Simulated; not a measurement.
**MgPdC4N4: what a guessed cell relaxes into**

The task: take a trial cell of MgPdC4N4 to zero force and stress.

Program: an electronic-structure code. Level of theory: DFT PBE, scalar-relativistic, plane waves, PAW. These are calculated values, not measurements.

## Step 1: Starting point

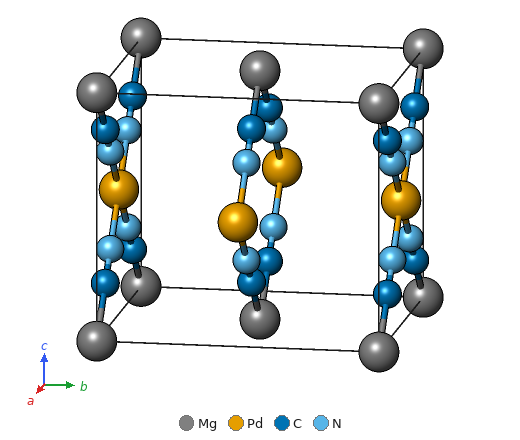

The starting structure, seen slightly off an axis (magnesium grey, palladium amber, carbon blue, nitrogen blue). Atoms on the faces are drawn again on the opposite ones. The cell drawn here is the conventional one.

Coordinates:

```cif
data_structure
_symmetry_space_group_name_H-M 'P 1'
_symmetry_Int_Tables_number 1
_cell_length_a 5.5138
_cell_length_b 5.5138
_cell_length_c 7.3256
_cell_angle_alpha 90.000
_cell_angle_beta 90.000
_cell_angle_gamma 96.744
_cell_volume 221.18
loop_
_atom_site_label
_atom_site_type_symbol
_atom_site_fract_x
_atom_site_fract_y
_atom_site_fract_z
_atom_site_occupancy
Mg1 Mg 0.00000 0.00000 0.00000 1
Pd1 Pd 0.50000 0.50000 0.50000 1
C1 C 0.80888 0.80888 0.80888 1
C2 C 0.19112 0.19112 0.19112 1
C3 C 0.80888 0.80888 0.19112 1
C4 C 0.19112 0.19112 0.80888 1
N1 N 0.69595 0.69595 0.69595 1
N2 N 0.30405 0.30405 0.30405 1
N3 N 0.69595 0.69595 0.30405 1
N4 N 0.30405 0.30405 0.69595 1
```

The cell is invented: stacked square cyanide-bridged sheets (Cmmm, No. 65). Lengths come from tabulated atomic sizes and are only a guess.

## Step 2: Probe: one point on a coarse mesh

Input file input.yaml:

```yaml
crystal:
  lattice:
    - [3.66281313, -4.12144881, 0.0]
    - [3.66281313, 4.12144881, 0.0]
    - [0.0, 0.0, 7.32562625]
  atoms:
    - { symbol: Mg, position: [0.0, 0.0, 0.0] }
    - { symbol: Pd, position: [0.5, 0.5, 0.5] }
    - { symbol: C, position: [0.80888031, 0.80888031, 0.80888031] }
    - { symbol: C, position: [0.19111969, 0.19111969, 0.19111969] }
    - { symbol: C, position: [0.80888031, 0.80888031, 0.19111969] }
    - { symbol: C, position: [0.19111969, 0.19111969, 0.80888031] }
    - { symbol: "N", position: [0.69594595, 0.69594595, 0.69594595] }
    - { symbol: "N", position: [0.30405405, 0.30405405, 0.30405405] }
    - { symbol: "N", position: [0.69594595, 0.69594595, 0.30405405] }
    - { symbol: "N", position: [0.30405405, 0.30405405, 0.69594595] }
basis:
  ecutwfc: 420
kpoints:
  mp_grid: { grid: [4, 4, 4] }
hamiltonian:
  xc: pbe
scf:
  occupations: { method: gaussian, width: 0.1 }
  lower_state_search: "off"
output:
  forces: true
  stress: true
  eigenvalues: true
```

Run with:

```console
$ dft run input.yaml --threads 1 --pin off --max-ram 2560MiB --backend cpu --events-out ev --progress --plain --runs-dir out
```

Output:

```text
Warning: RAYON_NUM_THREADS=1 ignored (pool sized by the plan → 1); use --threads N
Engine: dft, x86_64-unknown-linux-gnu
Pseudopotentials: kind: paw
Pseudopotential: Mg, paw, valence charge 10, recommended cutoff 420 eV (normal), Mg.paw
Pseudopotential: Pd, paw, valence charge 18, recommended cutoff 420 eV (normal), Pd.paw
Pseudopotential: C, paw, valence charge 4, recommended cutoff 420 eV (normal), C.paw
Pseudopotential: N, paw, valence charge 5, recommended cutoff 420 eV (normal), N.paw
Functional definition: PBE
  parameter kappa = 0.804
  parameter beta = 0.06672455060314922
  exchange = pbe_x(kappa = kappa, mu = beta*pi^2/3)
  correlation = pbe_c(beta = beta)
Crystal: 10 atoms, lattice volume = 221.177 Å³
Basis set: ecut = 420 eV, 4349 PW (Γ), exchange–correlation on 80×80×100 points (8 copies of the dense FFT grid, shifted against one another)
Bands: 42, of which v1, the nominal top of the filled ones, is band 32 counted from 1 (31 counted from 0)
Symmetry: 8 space group operations
Space group: Cmmm (ITA 65), of the structure as read, at distance tolerance 6.0e-5 Å
k-points: 21 of 64
Non-local potential: Mg, projectors of the file, l = 0: 3, l = 1: 2, l = 2: 1
Non-local potential: Pd, projectors of the file, l = 0: 2, l = 1: 2, l = 2: 2, l = 3: 1
Non-local potential: C, projectors of the file, l = 0: 2, l = 1: 2, l = 2: 1
Non-local potential: N, projectors of the file, l = 0: 2, l = 1: 2, l = 2: 1
PAW form: soft (Blöchl's): semilocal exchange-correlation on the pseudo side does not see the compensation charge
PAW one-centre angular grid: Mg, 110 points (default); XC on 64 Gauss nodes
PAW one-centre angular grid: Pd, 590 points (default); XC on 64 Gauss nodes
PAW one-centre angular grid: C, 110 points (default); XC on 64 Gauss nodes
PAW one-centre angular grid: N, 110 points (default); XC on 64 Gauss nodes
Initial density: superposition of atomic densities (neutral atoms: chi_scale 0, normalization atom), corrected by the library's trained network
Initial wavefunctions: pseudopotential atomic-orbital guess
Functional: x = pbe(κ = 0.804, μ = 0.2195149727645171), c = pbe(β = 0.06672455060314922)
SCF iter   1: F=—  HF=-11431.980934 eV  |F-HF|=—  |Δ(HF+E_count)|=         —  Δρ=5.49e-3  dr2=4.59e-2  ethr=1.77e-3  ⟨swp⟩=6.0  Hψ=3718  notcnv=0  defer=18
preconditioner: auto → Resta (q_TF=auto, 2.219 Å⁻¹)  ε∞=3.6  [insulator: Δε(μ)=2.883 eV  Ē_g=10.763 eV  σ=0.100 eV  W_gap=1.00  n_scr=36 (ndim 8)  ℏωp=17.3 eV  f_vac=0.366  D(μ)=0.00/eV (n_scr^D=0)  ε∞_Penn≈3.6]
SCF iter   2: F=—  HF=-11431.989278 eV  |F-HF|=—  |Δ(HF+E_count)|=   8.34e-3  Δρ=2.88e-3  dr2=1.24e-2  ethr=7.17e-5  ⟨swp⟩=2.7  Hψ=1599  notcnv=0  defer=31
SCF iter   3: F=—  HF=-11431.994595 eV  |F-HF|=—  |Δ(HF+E_count)|=   5.32e-3  Δρ=1.56e-3  dr2=8.22e-3  ethr=1.93e-5  ⟨swp⟩=2.0  Hψ=1529  notcnv=0  defer=10
automatic band count: iteration 3 solves 41 bands in place of 42: the levels show a gap, and the empty bands left out lie too high to hold charge; the band table lists the bands solved (type scf.n_extra_bands for more)
SCF iter   4: F=—  HF=-11431.993998 eV  |F-HF|=—  |Δ(HF+E_count)|=   5.96e-4  Δρ=3.64e-4  dr2=4.58e-4  ethr=1.29e-5  ⟨swp⟩=2.0  Hψ=1230  notcnv=0  defer=10
SCF iter   5: F=—  HF=-11431.994275 eV  |F-HF|=—  |Δ(HF+E_count)|=   2.77e-4  Δρ=3.60e-4  dr2=4.26e-4  ethr=7.15e-7  ⟨swp⟩=2.0  Hψ=1293  notcnv=0  defer=10
SCF iter   6: F=—  HF=-11431.994212 eV  |F-HF|=—  |Δ(HF+E_count)|=   6.28e-5  Δρ=7.71e-5  dr2=1.57e-5  ethr=6.65e-7  ⟨swp⟩=2.4  Hψ=1256  notcnv=0  defer=10
SCF iter   7: F=—  HF=-11431.994084 eV  |F-HF|=—  |Δ(HF+E_count)|=   1.29e-4  Δρ=1.96e-5  dr2=1.01e-6  ethr=2.45e-8  ⟨swp⟩=2.0  Hψ=1257  notcnv=0  defer=10
SCF iter   8: F=—  HF=-11431.994084 eV  |F-HF|=—  |Δ(HF+E_count)|=   4.58e-7  Δρ=5.59e-6  dr2=1.42e-7  ethr=1.57e-9  ⟨swp⟩=2.1  Hψ=1122  notcnv=0  defer=10
SCF iter   9: F=-11431.994084 eV  HF=-11431.994084 eV  |F-HF|=1.32e-9  |Δ(HF+E_count)|=   3.84e-9  Δρ=1.61e-6  dr2=8.97e-9  ethr=1.56e-10  ⟨swp⟩=7.9  Hψ=3495  notcnv=0
SCF 1 converged in 9 iterations: F = -11431.994084 eV  dr2 = 8.97e-9
SCF converged after 9 iterations
Free energy (F): -11431.994084 eV
Harris-Foulkes:  -11431.994084 eV  (|F-HF|=1.32e-9)
Internal energy: -11431.994084 eV  (E = F + TS)
E sigma→0 (E₀):  -11431.994084 eV
Fermi energy:    0.574014 eV
--- Per-component energies (eV) ---
  E_band       = -1132.865322
  E_kinetic    = 1442.125871
  E_local      = -8796.263875  (includes V_loc(G=0)·N_el)
  E_nonlocal   = 615.323653
  E_hartree    = 3416.777908
  E_xc         = -617.026937
  E_vxc        = -773.601354  (∫ρ·V_xc dr)
  E_paw        = -4945.436180  (= ΣΔE_a)
  E_vpaw       = -454.006588  (= ΣTr[D̂ρ^β])
  E_aug_tail   = 0.000639  (compensation charges beyond the density's cutoff)
  E_ewald      = -2547.495163
  E_smearing   = -0.000000  (= −TS)
  E_closure    = 0.000000  (closes the sum)
  Σ components = -11431.994084   (vs F -11431.994084, Δ=0.00e0)
--- Forces (eV/Å), atoms counted from 1 ---
  atom   1  Mg     0.00000000    -0.00000000     0.00000000
  atom   2  Pd     0.00000000    -0.00000000     0.00000000
  atom   3  C     -2.02164497    -0.00000000    -2.02574783
  atom   4  C      2.02164497     0.00000000     2.02574783
  atom   5  C     -2.02164497    -0.00000000     2.02574783
  atom   6  C      2.02164497     0.00000000    -2.02574783
  atom   7  N     -0.43764434     0.00000000    -0.41531159
  atom   8  N      0.43764434    -0.00000000     0.41531159
  atom   9  N     -0.43764434     0.00000000     0.41531159
  atom  10  N      0.43764434    -0.00000000    -0.41531159
  max |Σ_I F_I| component: 6.94e-18 eV/Å
--- Stress (GPa, compression-positive) ---
        3.891979       0.000000      -0.000000
        0.000000       0.002617       0.000000
       -0.000000       0.000000       3.844445
  P = ⅓ Tr σ = 2.5797 GPa (25.797 kbar)
--- Band table (eV; the first three rows and the last of 21) ---
  k-point 0: bands = ["-84.3258", "-73.0615", "-50.3827", "-50.3804", "-49.2772", "-39.9528", "-39.7622", "-39.7612", "-17.0522", "-16.8777", "-16.8580", "-16.8231", "-8.0078", "-7.5010", "-6.2130", "-6.2116", "-5.2751", "-4.5261", "-3.7151", "-3.4335", "-3.2554", "-3.2147", "-3.1539", "-2.9502", "-2.6580", "-2.6122", "-2.2123", "-1.9638", "-1.6937", "-1.2514", "-1.1774", "-0.9559", "2.1818", "2.9435", "4.0155", "4.8411", "4.9897", "5.4908", "5.6006", "5.6764", "5.9822"]
  k-point 1: bands = ["-84.3258", "-73.0615", "-50.3827", "-50.3804", "-49.2772", "-39.9528", "-39.7622", "-39.7612", "-17.0372", "-16.8939", "-16.8547", "-16.8263", "-7.9060", "-7.5479", "-6.5610", "-6.0705", "-4.8972", "-4.4842", "-3.6775", "-3.5224", "-3.4730", "-3.3379", "-3.0933", "-3.0220", "-2.9718", "-2.6443", "-2.2188", "-1.6691", "-1.4461", "-1.2243", "-1.2041", "-0.9411", "2.1250", "3.1807", "3.9072", "4.5724", "4.7733", "5.5517", "5.8086", "5.8234", "6.0360"]
  k-point 2: bands = ["-84.3258", "-73.0615", "-50.3827", "-50.3804", "-49.2772", "-39.9528", "-39.7622", "-39.7612", "-17.0178", "-16.9146", "-16.8505", "-16.8305", "-7.7670", "-7.5894", "-6.8584", "-5.9186", "-4.5309", "-4.4622", "-3.7970", "-3.6316", "-3.5031", "-3.4545", "-3.2419", "-3.0997", "-3.0412", "-2.6337", "-2.2475", "-1.4421", "-1.2723", "-1.2715", "-1.1586", "-0.9166", "2.0662", "3.7174", "3.8020", "3.8935", "4.7109", "5.6084", "6.0434", "6.0847", "6.1983"]
  k-point 20: bands = ["-84.3258", "-73.0615", "-50.3827", "-50.3804", "-49.2772", "-39.9528", "-39.7622", "-39.7612", "-16.9967", "-16.8938", "-16.8683", "-16.8488", "-7.7733", "-7.5942", "-6.8583", "-5.9377", "-4.4747", "-4.4305", "-3.8984", "-3.8438", "-3.4645", "-3.3899", "-3.3700", "-3.2579", "-2.7703", "-2.6347", "-2.2308", "-1.5100", "-1.3515", "-1.2371", "-1.0840", "-0.8296", "2.0388", "3.4813", "3.9303", "4.2332", "5.2102", "5.6649", "6.1043", "6.2167", "6.7021"]
```

Wall time 3.4 s (1 thread of AMD EPYC 9R45 (Zen 5), shared host); peak memory 0.56 GiB.

Read-out: pressure 2.6 GPa, largest force 2.86 eV/Å, gap on this mesh 2.77 eV. A guess like this is first relaxed loosely on the coarse mesh.

(Continued in part 2 of 4.)
